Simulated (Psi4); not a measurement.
Energy and gradient calculation of GeH3S

GeH3S, multiplicity 2, computed with r2SCAN/def2-TZVP, UKS (Psi4 1.11).

The run did not end well. The geometry comes from this level: PBE0-D4/def2-TZVP.

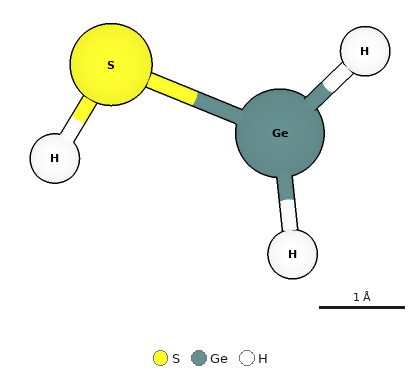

Fig. 1: The input geometry (ball-and-stick view, seen on its broad side). Sticks mark near contacts. Bond lengths as drawn: Ge–H 1.55 Å, Ge–S 2.22 Å and H–S 1.34 Å.

The input (geh3s_ase.py):
```python
import numpy as np
from ase.calculators.psi4 import Psi4
from ase import Atoms

atoms = Atoms(['S', 'Ge', 'H', 'H', 'H'], positions=[
    [1.138600, -0.803200, 0.659500],
    [-0.389500, 0.679300, 0.030100],
    [0.246200, -1.778900, 0.894600],
    [-1.364100, 0.019600, -0.978800],
    [0.418600, 1.809400, -0.646900],
])
calc = Psi4(atoms=atoms, method='r2scan', basis='def2-TZVP', memory='1600MB', num_threads=1, charge=0, multiplicity=2, label='calc', reference='uks')
calc.psi4.set_options({'puream': True, 'e_convergence': 1e-09, 'd_convergence': 1e-08, 'scf_type': 'pk', 'dft_radial_points': 99, 'dft_spherical_points': 590, 'maxiter': 200})
atoms.calc = calc

forces = atoms.get_forces()
print(f'energy: {atoms.get_potential_energy():.6f} eV')
print('forces / eV A^-1')
print(np.round(forces, 5))
```

Launched with:
```bash
python geh3s_ase.py
```

The program's output:
```
gradient() will perform analytic gradient computation.

   => Loading Basis Set <=

    Name: DEF2-TZVP
    Role: ORBITAL
    Keyword: BASIS

         ---------------------------------------------------------
                                   SCF
                              UKS Reference
                        1 Threads,   1525 MiB Core
         ---------------------------------------------------------

  ==> Geometry <==

    Molecular point group: c1
    Full point group: C1

    Geometry (in Angstrom), charge = 0, multiplicity = 2:

       Center              X                  Y                   Z               Mass
    ------------   -----------------  -----------------  -----------------  -----------------
         S            1.075190734641    -1.028924568365     0.452242687501    31.972071174400
         GE          -0.452909265359     0.453575431635    -0.177157312499    73.921177761000
         H            0.182790734641    -2.004624568365     0.687342687501     1.007825032230
         H           -1.427509265359    -0.206124568365    -1.186057312499     1.007825032230
         H            0.355190734641     1.583675431635    -0.854157312499     1.007825032230

  Running in c1 symmetry.

  Rotational constants: A =      2.76261  B =      0.14462  C =      0.14008 [cm^-1]
  Rotational constants: A =  82820.83511  B =   4335.70819  C =   4199.49424 [MHz]
  Nuclear repulsion =  162.595028682439732

  Charge       = 0
  Multiplicity = 2
  Electrons    = 51
  Nalpha       = 26
  Nbeta        = 25

  ==> Algorithm <==

  SCF Algorithm Type is PK.
  DIIS enabled.
  MOM disabled.
  Fractional occupation disabled.
  Guess Type is SAD.
  Energy threshold   = 1.00e-09
  Density threshold  = 1.00e-08
  Integral threshold = 1.00e-12

  ==> Primary Basis <==

  Basis Set: DEF2-TZVP
    Blend: DEF2-TZVP
    Number of shells: 41
    Number of basis functions: 103
    Number of Cartesian functions: 115
    Spherical Harmonics?: true
    Max angular momentum: 3

  ==> DFT Potential <==

   => LibXC <=

    Version 7.1.2

   => Composite Functional: R2SCAN <=

    r2SCAN Meta-GGA XC Functional  (0.1021/acs.jpclett.0c02405)

    Deriv               =              1
    GGA                 =           TRUE
    Meta                =           TRUE

    Exchange Hybrid     =          FALSE
    MP2 Hybrid          =          FALSE

   => Exchange Functionals <=

    1.0000   XC_MGGA_X_R2SCAN

   => Correlation Functionals <=

    1.0000   XC_MGGA_C_R2SCAN

   => LibXC Density Thresholds  <==

    XC_MGGA_C_R2SCAN:  1.00E-15
    XC_MGGA_X_R2SCAN:  1.00E-11

   => Molecular Quadrature <=

    Radial Scheme          =       TREUTLER
    Pruning Scheme         =           NONE
    Nuclear Scheme         =       TREUTLER

    Blocking Scheme        =         OCTREE
    BS radius alpha        =              1
    Pruning alpha          =              1
    Radial Points          =             99
    Spherical Points       =            590
    Total Points           =         276361
    Total Blocks           =           2045
    Max Points             =            256
    Max Functions          =            101
    Weights Tolerance      =       1.00E-15

  ==> Integral Setup <==

  Using in-core PK algorithm.
   Calculation information:
      Number of atoms:                   5
      Number of AO shells:              41
      Number of primitives:             83
      Number of atomic orbitals:       115
      Number of basis functions:       103

      Integral cutoff                 1.00e-12
      Number of threads:                 1

  Performing in-core PK
  Using 28692092 doubles for integral storage.
  We computed 336149 shell quartets total.
  Whereas there are 371091 unique shell quartets.

  ==> DiskJK: Disk-Based J/K Matrices <==

    J tasked:                  Yes
    K tasked:                   No
    wK tasked:                  No
    Memory [MiB]:              858
    Schwarz Cutoff:          1E-12

  Cached 16.7% of DFT collocation blocks in 0.275 [GiB].

  Minimum eigenvalue in the overlap matrix is 5.2290461111E-03.
  Reciprocal condition number of the overlap matrix is 1.1307691436E-03.
    Using symmetric orthogonalization.

  ==> Pre-Iterations <==

  SCF Guess: Superposition of Atomic Densities via on-the-fly atomic UHF (no occupation information).

   -------------------------
    Irrep   Nso     Nmo
   -------------------------
     A        103     103
   -------------------------
    Total     103     103
   -------------------------

  ==> Iterations <==

                        Total Energy        Delta E     RMS |[F,P]|

   @UKS iter SAD: -2473.76120152884369   -2.47376e+03   0.00000e+00
   @UKS iter   1: -2474.97138337513297   -1.21018e+00   3.18744e-02 DIIS/ADIIS
   @UKS iter   2: -2421.82855717654320    5.31428e+01   1.30121e-01 ADIIS
   @UKS iter   3: -2474.38311435015703   -5.25546e+01   3.98089e-02 DIIS/ADIIS
   @UKS iter   4: -2476.93833344109180   -2.55522e+00   2.17399e-03 DIIS/ADIIS
   @UKS iter   5: -2476.95093370001860   -1.26003e-02   6.64692e-04 DIIS/ADIIS
   @UKS iter   6: -2476.95280515216473   -1.87145e-03   2.61522e-04 DIIS/ADIIS
   @UKS iter   7: -2476.95327899743825   -4.73845e-04   9.08405e-05 DIIS
   @UKS iter   8: -2476.95333755746105   -5.85600e-05   3.16534e-05 DIIS
   @UKS iter   9: -2476.95334496062787   -7.40317e-06   9.17081e-06 DIIS
   @UKS iter  10: -2476.95334563336110   -6.72733e-07   3.15193e-06 DIIS
   @UKS iter  11: -2476.95334571123840   -7.78773e-08   1.05279e-06 DIIS
   @UKS iter  12: -2476.95334571965986   -8.42147e-09   3.20446e-07 DIIS
   @UKS iter  13: -2476.95334572067623   -1.01636e-09   8.40321e-08 DIIS
   @UKS iter  14: -2476.95334572073898   -6.27551e-11   1.75798e-08 DIIS
   @UKS iter  15: -2476.95334572074489   -5.91172e-12   9.08619e-09 DIIS
  Energy and wave function converged.

  ==> Post-Iterations <==

   Electrons on quadrature grid:
      Nalpha   =   26.0000000341 ; deviation = 3.410e-08
      Nbeta    =   25.0000000428 ; deviation = 4.281e-08
      Ntotal   =   51.0000000769 ; deviation = 7.691e-08

   @Spin Contamination Metric:   3.968551717E-03
   @S^2 Expected:                7.500000000E-01
   @S^2 Observed:                7.539685517E-01
   @S   Expected:                5.000000000E-01
   @S   Observed:                5.000000000E-01

    Orbital Energies [Eh]
    ---------------------

    Alpha Occupied:

       1A   -398.164403     2A    -88.544934     3A    -49.601924
       4A    -44.092822     5A    -44.091625     6A    -44.090853
       7A     -7.858515     8A     -6.169436     9A     -5.803124
      10A     -5.800847    11A     -5.796559    12A     -4.322931
      13A     -4.320396    14A     -4.318150    15A     -1.135870
      16A     -1.134655    17A     -1.133139    18A     -1.132057
      19A     -1.130742    20A     -0.704019    21A     -0.513956
      22A     -0.393310    23A     -0.330773    24A     -0.315195
      25A     -0.267538    26A     -0.195181

    Alpha Virtual:

      27A     -0.022354    28A     -0.007793    29A      0.022393
      30A      0.033854    31A      0.134084    32A      0.152494
      33A      0.169081    34A      0.184700    35A      0.206065
      36A      0.227207    37A      0.247733    38A      0.270064
      39A      0.295577    40A      0.310604    41A      0.336809
      42A      0.405036    43A      0.422694    44A      0.435771
      45A      0.463633    46A      0.467782    47A      0.480604
      48A      0.513514    49A      0.553333    50A      0.634836
      51A      0.839171    52A      0.870480    53A      0.875221
      54A      0.896024    55A      0.908755    56A      0.974685
      57A      0.985813    58A      1.024140    59A      1.036700
      60A      1.147518    61A      1.178704    62A      1.216963
      63A      1.276428    64A      1.369120    65A      1.431554
      66A      1.473766    67A      1.485246    68A      1.545180
      69A      1.556773    70A      1.610693    71A      1.684722
      72A      1.755198    73A      1.767942    74A      1.821069
      75A      1.837725    76A      1.863188    77A      1.901476
      78A      1.924271    79A      1.957447    80A      2.014947
      81A      2.045445    82A      2.205696    83A      2.218890
      84A      2.291540    85A      2.340331    86A      2.401860
      87A      2.503438    88A      2.593739    89A      2.638206
      90A      2.703389    91A      2.751827    92A      2.795218
      93A      2.868173    94A      2.973953    95A      3.012575
      96A      3.779427    97A      4.313967    98A      4.554712
      99A      5.441330   100A      8.865750   101A      8.943279
     102A      9.125972   103A     18.763266

    Beta Occupied:

       1A   -398.163029     2A    -88.543562     3A    -49.601937
       4A    -44.091624     5A    -44.090776     6A    -44.090562
       7A     -7.857818     8A     -6.168326     9A     -5.802324
      10A     -5.799370    11A     -5.794465    12A     -4.321027
      13A     -4.318743    14A     -4.317559    15A     -1.133133
      16A     -1.131277    17A     -1.130359    18A     -1.128971
      19A     -1.128098    20A     -0.697782    21A     -0.495106
      22A     -0.388813    23A     -0.321421    24A     -0.305386
      25A     -0.252784

    Beta Virtual:

      26A     -0.127385    27A     -0.008738    28A     -0.001187
      29A      0.037827    30A      0.053952    31A      0.154562
      32A      0.169636    33A      0.189430    34A      0.196260
      35A      0.217393    36A      0.238523    37A      0.257067
      38A      0.282463    39A      0.306872    40A      0.336334
      41A      0.356763    42A      0.421542    43A      0.437414
      44A      0.449945    45A      0.474363    46A      0.480113
      47A      0.501358    48A      0.526693    49A      0.565837
      50A      0.640682    51A      0.852130    52A      0.888661
      53A      0.890088    54A      0.921590    55A      0.927637
      56A      0.990779    57A      1.010381    58A      1.040330
      59A      1.053461    60A      1.174923    61A      1.202493
      62A      1.236181    63A      1.293089    64A      1.374942
      65A      1.436134    66A      1.484531    67A      1.493785
      68A      1.556423    69A      1.564142    70A      1.624345
      71A      1.695421    72A      1.768329    73A      1.775794
      74A      1.835550    75A      1.853726    76A      1.869954
      77A      1.911154    78A      1.935936    79A      1.967031
      80A      2.023702    81A      2.061682    82A      2.213111
      83A      2.225637    84A      2.299804    85A      2.356598
      86A      2.412927    87A      2.514894    88A      2.601690
      89A      2.640015    90A      2.710036    91A      2.758204
      92A      2.802809    93A      2.875024    94A      2.983765
      95A      3.015226    96A      3.786517    97A      4.316722
      98A      4.558571    99A      5.444301   100A      8.870702
     101A      8.945225   102A      9.129532   103A     18.764531

    Final Occupation by Irrep:
              A
    DOCC [    25 ]
    SOCC [     1 ]
    NA   [    26 ]
    NB   [    25 ]

  @UKS Final Energy: -2476.95334572074489

   => Energetics <=

    Nuclear Repulsion Energy =            162.5950286824397324
    One-Electron Energy =               -3770.8376815423880544
    Two-Electron Energy =                1237.0953054742594759
    DFT Exchange-Correlation Energy =    -105.8059983350559179
    Empirical Dispersion Energy =           0.0000000000000000
    VV10 Nonlocal Energy =                  0.0000000000000000
    Total Energy =                      -2476.9533457207448919

  UHF NO Occupations:
  HONO-2 :   24  A 1.9997243
  HONO-1 :   25  A 1.9987718
  HONO-0 :   26  A 1.0000000
  LUNO+0 :   27  A 0.0012282
  LUNO+1 :   28  A 0.0002757
  LUNO+2 :   29  A 0.0001975
  LUNO+3 :   30  A 0.0001661

Computation Completed

Properties will be evaluated at   0.000000,   0.000000,   0.000000 [a0]

Properties computed using the SCF density matrix

 Multipole Moments:

 ------------------------------------------------------------------------------------
     Multipole            Electronic (a.u.)      Nuclear  (a.u.)        Total (a.u.)
 ------------------------------------------------------------------------------------

 L = 1.  Multiply by 2.5417464519 to convert [e a0] to [Debye]
 Dipole X            :         -3.8323816            3.4401093           -0.3922722
 Dipole Y            :          4.8040603           -4.8669008           -0.0628405
 Dipole Z            :         -0.4379089            0.4043580           -0.0335508
 Magnitude           :                                                    0.3986880

 ------------------------------------------------------------------------------------

	total time  =        168 seconds =       2.80 minutes

         ------------------------------------------------------------
                                   SCF GRAD
         ------------------------------------------------------------

  ==> Geometry <==

    Molecular point group: c1
    Full point group: C1

    Geometry (in Angstrom), charge = 0, multiplicity = 2:

       Center              X                  Y                   Z               Mass
    ------------   -----------------  -----------------  -----------------  -----------------
         S            1.075190734641    -1.028924568365     0.452242687501    31.972071174400
         GE          -0.452909265359     0.453575431635    -0.177157312499    73.921177761000
         H            0.182790734641    -2.004624568365     0.687342687501     1.007825032230
         H           -1.427509265359    -0.206124568365    -1.186057312499     1.007825032230
         H            0.355190734641     1.583675431635    -0.854157312499     1.007825032230

  Nuclear repulsion =  162.595028682439732

  ==> Basis Set <==

  Basis Set: DEF2-TZVP
    Blend: DEF2-TZVP
    Number of shells: 41
    Number of basis functions: 103
    Number of Cartesian functions: 115
    Spherical Harmonics?: true
    Max angular momentum: 3

  ==> DirectJKGrad: Integral-Direct SCF Gradients <==

    Gradient:                    1
    J tasked:                  Yes
    K tasked:                   No
    wK tasked:                  No
    Integrals threads:           1
    Schwarz Cutoff:          1E-12

  ==> DFT Potential <==

   => LibXC <=

    Version 7.1.2

   => Composite Functional: R2SCAN <=

    r2SCAN Meta-GGA XC Functional  (0.1021/acs.jpclett.0c02405)

    Deriv               =              1
    GGA                 =           TRUE
    Meta                =           TRUE

    Exchange Hybrid     =          FALSE
    MP2 Hybrid          =          FALSE

   => Exchange Functionals <=

    1.0000   XC_MGGA_X_R2SCAN

   => Correlation Functionals <=

    1.0000   XC_MGGA_C_R2SCAN

   => LibXC Density Thresholds  <==

    XC_MGGA_C_R2SCAN:  1.00E-15
    XC_MGGA_X_R2SCAN:  1.00E-11

   => Molecular Quadrature <=

    Radial Scheme          =       TREUTLER
    Pruning Scheme         =           NONE
    Nuclear Scheme         =       TREUTLER

    Blocking Scheme        =         OCTREE
    BS radius alpha        =              1
    Pruning alpha          =              1
    Radial Points          =             99
    Spherical Points       =            590
    Total Points           =         276361
    Total Blocks           =           2045
    Max Points             =            256
    Max Functions          =            101
    Weights Tolerance      =       1.00E-15
```

What the run reported:

```csv
quantity,value
outcome,stopped at the time limit
hardware,"1 thread of Intel Xeon @ 2.50GHz (Skylake/Cascade Lake), 189 GiB of memory available, shared host"
wall time,3.6 min
peak memory,0.8 GiB
```

What went wrong:

The run was cut off by its time limit, so the output is incomplete.
